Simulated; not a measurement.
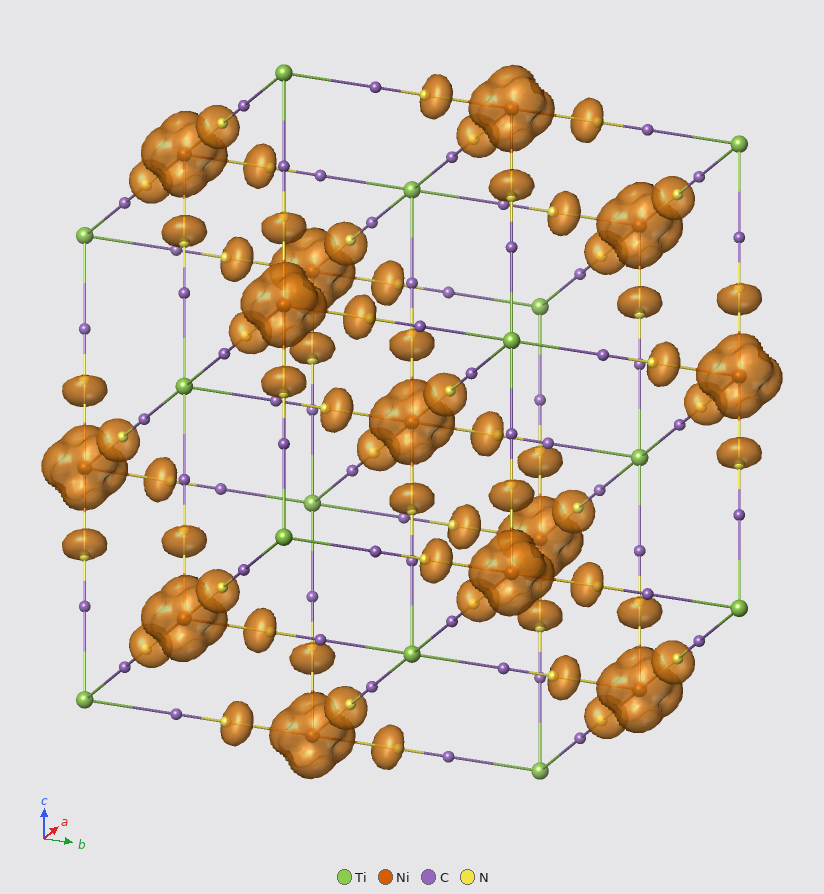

TiNiC6N6. Isosurfaces of the magnetisation density (up minus down) at +0.06 (orange) and −0.06 e/Å³ (purple), seen at an oblique angle. Sticks mark near contacts.

Space group Fm-3m; a structure generated by program, which may or may not match a known phase; spin-polarised.

Method: DFT PBE, scalar-relativistic, plane waves, PAW.

The density is the valence pseudo-density of a PAW calculation; it isn't the true density close to the nuclei.

> Describe the spin distribution.

The largest spin moments sit on Ni: +1.6 μB (×4) in one cell of 56 atoms: parallel main moments, as the calculation's own cell holds one site of this kind. The cell of the calculation (14 atoms) carries 2.0 μB of net spin moment. Only one sign reaches the isovalue.

The PBE cell relaxation behind this (14 atoms in its input) took 49 s (wall time) on one thread of AMD EPYC 9R45 (Zen 5), with a peak memory of 0.97 GiB. The host was shared, and the program was a development build.
